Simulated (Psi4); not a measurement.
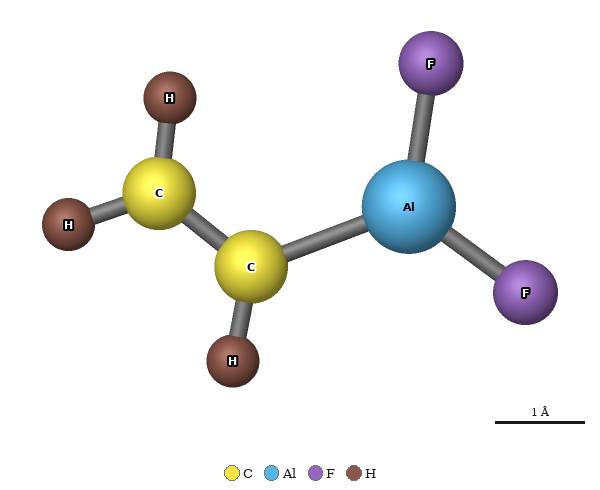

Figure 1. The input geometry (ball-and-stick view, seen at a tilt). Sticks mark near contacts. Bond lengths as drawn: Al–C 1.92 Å, Al–F 1.64 Å, C–C 1.33 Å and C–H 1.09 Å.

**Energy and gradient calculation of C$_{2}$H$_{3}$AlF$_{2}$ (part 1 of 2)**

System: C$_{2}$H$_{3}$AlF$_{2}$, multiplicity 3.
Method: B3LYP/def2-SVP, UKS (Psi4 1.11).

The geometry is that of the parent species in another charge or spin state. The geometry comes from this level: PBE0-D4/def2-TZVP.

**Output**
```
Psi4 1.11 release

gradient() will perform analytic gradient computation.

   => Loading Basis Set <=

    Name: DEF2-SVP
    Role: ORBITAL
    Keyword: BASIS

         ---------------------------------------------------------
                                   SCF
                              UKS Reference
                        1 Threads,   2098 MiB Core
         ---------------------------------------------------------

  ==> Geometry <==

    Molecular point group: c1
    Full point group: C1

    Geometry (in Angstrom), charge = 0, multiplicity = 3:

       Center              X                  Y                   Z               Mass
    ------------   -----------------  -----------------  -----------------  -----------------
         C            0.445300000000     0.001300000000     1.323800000000    12.000000000000
         C           -0.228200000000    -0.569400000000     0.322600000000    12.000000000000
         AL          -0.280600000000     0.251400000000    -1.407900000000    26.981538530000
         F           -1.090500000000    -0.401900000000    -2.677800000000    18.998403162730
         F            0.509600000000     1.669800000000    -1.660300000000    18.998403162730
         H            0.981300000000     0.938700000000     1.198400000000     1.007825032230
         H            0.494600000000    -0.438800000000     2.317600000000     1.007825032230
         H           -0.739400000000    -1.508200000000     0.528100000000     1.007825032230

  Running in c1 symmetry.

  Rotational constants: A =      0.21195  B =      0.05785  C =      0.04545 [cm^-1]
  Rotational constants: A =   6353.99766  B =   1734.23457  C =   1362.48211 [MHz]
  Nuclear repulsion =  202.225490550391129

  Charge       = 0
  Multiplicity = 3
  Electrons    = 46
  Nalpha       = 24
  Nbeta        = 22

  ==> Algorithm <==

  SCF Algorithm Type is PK.
  DIIS enabled.
  MOM disabled.
  Fractional occupation disabled.
  Guess Type is SAD.
  Energy threshold   = 1.00e-09
  Density threshold  = 1.00e-08
  Integral threshold = 1.00e-12

  ==> Primary Basis <==

  Basis Set: DEF2-SVP
    Blend: DEF2-SVP
    Number of shells: 41
    Number of basis functions: 89
    Number of Cartesian functions: 94
    Spherical Harmonics?: true
    Max angular momentum: 2

  ==> DFT Potential <==

   => LibXC <=

    Version 7.1.2

   => Composite Functional: B3LYP <=

    B3LYP Hyb-GGA Exchange-Correlation Functional

    Deriv               =              1
    GGA                 =           TRUE
    Meta                =          FALSE

    Exchange Hybrid     =           TRUE
    MP2 Hybrid          =          FALSE

   => Exchange Functionals <=

    0.0800   Slater exchange
    0.7200         Becke 88

   => Exact (HF) Exchange <=

    0.2000               HF

   => Correlation Functionals <=

    0.1900   Vosko, Wilk & Nusair (VWN5_RPA)
    0.8100   Lee, Yang & Parr

   => LibXC Density Thresholds  <==

    XC_HYB_GGA_XC_B3LYP:  1.00E-15

   => Molecular Quadrature <=

    Radial Scheme          =       TREUTLER
    Pruning Scheme         =           NONE
    Nuclear Scheme         =       TREUTLER

    Blocking Scheme        =         OCTREE
    BS radius alpha        =              1
    Pruning alpha          =              1
    Radial Points          =             99
    Spherical Points       =            590
    Total Points           =         445574
    Total Blocks           =           3218
    Max Points             =            256
    Max Functions          =             87
    Weights Tolerance      =       1.00E-15

  ==> Integral Setup <==

  Using in-core PK algorithm.
   Calculation information:
      Number of atoms:                   8
      Number of AO shells:              41
      Number of primitives:             81
      Number of atomic orbitals:        94
      Number of basis functions:        89

      Integral cutoff                 1.00e-12
      Number of threads:                 1

  Performing in-core PK
  Using 16044030 doubles for integral storage.
  We computed 309244 shell quartets total.
  Whereas there are 371091 unique shell quartets.

  ==> DiskJK: Disk-Based J/K Matrices <==

    J tasked:                  Yes
    K tasked:                  Yes
    wK tasked:                  No
    Memory [MiB]:              742
    Schwarz Cutoff:          1E-12

  Cached 100.0% of DFT collocation blocks in 0.812 [GiB].

  Minimum eigenvalue in the overlap matrix is 3.4204322393E-03.
  Reciprocal condition number of the overlap matrix is 6.4832031047E-04.
    Using symmetric orthogonalization.

  ==> Pre-Iterations <==

  SCF Guess: Superposition of Atomic Densities via on-the-fly atomic UHF (no occupation information).

   -------------------------
    Irrep   Nso     Nmo
   -------------------------
     A         89      89
   -------------------------
    Total      89      89
   -------------------------

  ==> Iterations <==

                        Total Energy        Delta E     RMS |[F,P]|

   @UKS iter SAD:  -519.04248607971704   -5.19042e+02   0.00000e+00
   @UKS iter   1:  -519.37893998659217   -3.36454e-01   1.02348e-02 DIIS/ADIIS
   @UKS iter   2:  -518.89422582250882    4.84714e-01   1.49969e-02 DIIS/ADIIS
   @UKS iter   3:  -519.82902350943709   -9.34798e-01   1.18157e-03 DIIS/ADIIS
   @UKS iter   4:  -519.83470844110559   -5.68493e-03   3.97749e-04 DIIS/ADIIS
   @UKS iter   5:  -519.83534727005133   -6.38829e-04   2.44883e-04 DIIS/ADIIS
   @UKS iter   6:  -519.83551445983608   -1.67190e-04   9.97496e-05 DIIS
   @UKS iter   7:  -519.83554308588259   -2.86260e-05   2.96132e-05 DIIS
   @UKS iter   8:  -519.83554651828081   -3.43240e-06   7.43343e-06 DIIS
   @UKS iter   9:  -519.83554682490660   -3.06626e-07   1.92942e-06 DIIS
   @UKS iter  10:  -519.83554684742376   -2.25172e-08   1.17659e-06 DIIS
   @UKS iter  11:  -519.83554685306024   -5.63648e-09   5.54635e-07 DIIS
   @UKS iter  12:  -519.83554685534762   -2.28738e-09   1.08542e-07 DIIS
   @UKS iter  13:  -519.83554685589615   -5.48539e-10   5.40530e-08 DIIS
   @UKS iter  14:  -519.83554685610989   -2.13731e-10   2.16656e-08 DIIS
   @UKS iter  15:  -519.83554685613819   -2.83080e-11   5.26411e-09 DIIS
  Energy and wave function converged.

  ==> Post-Iterations <==

   Electrons on quadrature grid:
      Nalpha   =   23.9999987542 ; deviation = -1.246e-06
      Nbeta    =   21.9999988205 ; deviation = -1.180e-06
      Ntotal   =   45.9999975746 ; deviation = -2.425e-06

   @Spin Contamination Metric:   5.010134343E-03
   @S^2 Expected:                2.000000000E+00
   @S^2 Observed:                2.005010134E+00
   @S   Expected:                1.000000000E+00
   @S   Observed:                1.000000000E+00

    Orbital Energies [Eh]
    ---------------------

    Alpha Occupied:

       1A    -56.051761     2A    -24.648481     3A    -24.644341
       4A    -10.217522     5A    -10.213456     6A     -4.156170
       7A     -2.715808     8A     -2.711580     9A     -2.708617
      10A     -1.122284    11A     -1.112870    12A     -0.811885
      13A     -0.597124    14A     -0.497676    15A     -0.467694
      16A     -0.440929    17A     -0.431110    18A     -0.412869
      19A     -0.406683    20A     -0.395067    21A     -0.386755
      22A     -0.372951    23A     -0.335311    24A     -0.151140

    Alpha Virtual:

      25A     -0.023100    26A      0.011221    27A      0.054877
      28A      0.076802    29A      0.120694    30A      0.124752
      31A      0.171828    32A      0.188240    33A      0.274263
      34A      0.298999    35A      0.366534    36A      0.392013
      37A      0.409501    38A      0.429653    39A      0.469128
      40A      0.471222    41A      0.507537    42A      0.555886
      43A      0.564258    44A      0.589581    45A      0.622700
      46A      0.646747    47A      0.650611    48A      0.694909
      49A      0.778111    50A      0.846642    51A      0.942862
      52A      1.089798    53A      1.165089    54A      1.209787
      55A      1.230656    56A      1.243817    57A      1.252204
      58A      1.288703    59A      1.303701    60A      1.395010
      61A      1.459043    62A      1.593240    63A      1.632316
      64A      1.654481    65A      1.695167    66A      1.762667
      67A      1.786354    68A      1.827547    69A      1.861270
      70A      1.976887    71A      2.035801    72A      2.260177
      73A      2.263788    74A      2.346224    75A      2.390131
      76A      2.716298    77A      2.739314    78A      2.935060
      79A      3.085968    80A      3.087391    81A      3.090543
      82A      3.099473    83A      3.116915    84A      3.157002
      85A      3.160355    86A      3.188166    87A      3.277128
      88A      3.434934    89A      3.623838

    Beta Occupied:

       1A    -56.051506     2A    -24.648155     3A    -24.643988
       4A    -10.205923     5A    -10.198841     6A     -4.155875
       7A     -2.714390     8A     -2.711464     9A     -2.708648
      10A     -1.121616    11A     -1.112176    12A     -0.765149
      13A     -0.565751    14A     -0.486619    15A     -0.462840
      16A     -0.433109    17A     -0.427552    18A     -0.409432
      19A     -0.404143    20A     -0.392668    21A     -0.386376
      22A     -0.322353

    Beta Virtual:

      23A     -0.202955    24A     -0.020635    25A     -0.016143
      26A      0.058867    27A      0.060980    28A      0.081386
      29A      0.124696    30A      0.129907    31A      0.176894
      32A      0.194380    33A      0.288338    34A      0.308021
      35A      0.371204    36A      0.402988    37A      0.411274
      38A      0.468931    39A      0.491882    40A      0.493409
      41A      0.547453    42A      0.565663    43A      0.604223
      44A      0.618278    45A      0.637041    46A      0.658941
      47A      0.671983    48A      0.704515    49A      0.798727
      50A      0.856901    51A      0.945446    52A      1.098189
      53A      1.196213    54A      1.230616    55A      1.231388
      56A      1.252708    57A      1.263709    58A      1.290754
      59A      1.303870    60A      1.396236    61A      1.494820
      62A      1.593183    63A      1.636512    64A      1.664427
      65A      1.711210    66A      1.771111    67A      1.818387
      68A      1.841611    69A      1.905985    70A      2.015705
      71A      2.065341    72A      2.286224    73A      2.313081
      74A      2.353631    75A      2.456576    76A      2.723422
      77A      2.763709    78A      2.947805    79A      3.086827
      80A      3.088266    81A      3.091410    82A      3.100389
      83A      3.118986    84A      3.157972    85A      3.168840
      86A      3.189279    87A      3.277478    88A      3.436392
      89A      3.624316

    Final Occupation by Irrep:
              A
    DOCC [    22 ]
    SOCC [     2 ]
    NA   [    24 ]
    NB   [    22 ]

  @UKS Final Energy:  -519.83554685613819

   => Energetics <=

    Nuclear Repulsion Energy =            202.2254905503911289
    One-Electron Energy =               -1122.8724480322694035
    Two-Electron Energy =                 442.5794476647604938
    DFT Exchange-Correlation Energy =     -41.7680370390203919
    Empirical Dispersion Energy =           0.0000000000000000
    VV10 Nonlocal Energy =                  0.0000000000000000
    Total Energy =                       -519.8355468561381940

  UHF NO Occupations:
  HONO-2 :   22  A 1.9987576
  HONO-1 :   23  A 1.0000000
  HONO-0 :   24  A 1.0000000
  LUNO+0 :   25  A 0.0012424
  LUNO+1 :   26  A 0.0007850
  LUNO+2 :   27  A 0.0002720
  LUNO+3 :   28  A 0.0001179

Computation Completed

Properties will be evaluated at   0.000000,   0.000000,   0.000000 [a0]

Properties computed using the SCF density matrix

 Multipole Moments:

 ------------------------------------------------------------------------------------
     Multipole            Electronic (a.u.)      Nuclear  (a.u.)        Total (a.u.)
 ------------------------------------------------------------------------------------

 L = 1.  Multiply by 2.5417464519 to convert [e a0] to [Debye]
 Dipole X            :         12.9888584          -12.9196796            0.0691788
 Dipole Y            :        -19.8078404           19.3931254           -0.4147150
 Dipole Z            :         83.0646574          -82.0577665            1.0068909
 Magnitude           :                                                    1.0911478

 ------------------------------------------------------------------------------------

	total time  =         27 seconds =       0.45 minutes

         ------------------------------------------------------------
                                   SCF GRAD
         ------------------------------------------------------------

  ==> Geometry <==

    Molecular point group: c1
    Full point group: C1

    Geometry (in Angstrom), charge = 0, multiplicity = 3:

       Center              X                  Y                   Z               Mass
    ------------   -----------------  -----------------  -----------------  -----------------
         C            0.445300000000     0.001300000000     1.323800000000    12.000000000000
         C           -0.228200000000    -0.569400000000     0.322600000000    12.000000000000
         AL          -0.280600000000     0.251400000000    -1.407900000000    26.981538530000
         F           -1.090500000000    -0.401900000000    -2.677800000000    18.998403162730
         F            0.509600000000     1.669800000000    -1.660300000000    18.998403162730
         H            0.981300000000     0.938700000000     1.198400000000     1.007825032230
         H            0.494600000000    -0.438800000000     2.317600000000     1.007825032230
         H           -0.739400000000    -1.508200000000     0.528100000000     1.007825032230

  Nuclear repulsion =  202.225490550391129

  ==> Basis Set <==

  Basis Set: DEF2-SVP
    Blend: DEF2-SVP
    Number of shells: 41
    Number of basis functions: 89
    Number of Cartesian functions: 94
    Spherical Harmonics?: true
    Max angular momentum: 2

  ==> DirectJKGrad: Integral-Direct SCF Gradients <==

    Gradient:                    1
    J tasked:                  Yes
    K tasked:                  Yes
    wK tasked:                  No
    Integrals threads:           1
    Schwarz Cutoff:          1E-12

  ==> DFT Potential <==

   => LibXC <=

    Version 7.1.2

   => Composite Functional: B3LYP <=

    B3LYP Hyb-GGA Exchange-Correlation Functional

    Deriv               =              1
    GGA                 =           TRUE
    Meta                =          FALSE

    Exchange Hybrid     =           TRUE
    MP2 Hybrid          =          FALSE

   => Exchange Functionals <=

    0.0800   Slater exchange
    0.7200         Becke 88

   => Exact (HF) Exchange <=

    0.2000               HF

   => Correlation Functionals <=

    0.1900   Vosko, Wilk & Nusair (VWN5_RPA)
    0.8100   Lee, Yang & Parr

   => LibXC Density Thresholds  <==

    XC_HYB_GGA_XC_B3LYP:  1.00E-15

   => Molecular Quadrature <=

    Radial Scheme          =       TREUTLER
    Pruning Scheme         =           NONE
    Nuclear Scheme         =       TREUTLER
```

Run time: the Psi4 run behind this (8 atoms in its input) took 35 s on one thread of Intel Xeon Platinum 8488C (Sapphire Rapids). Launch command: `psi4 -n 1 job.dat job.out`. The host was shared with other jobs, which can slow a run.
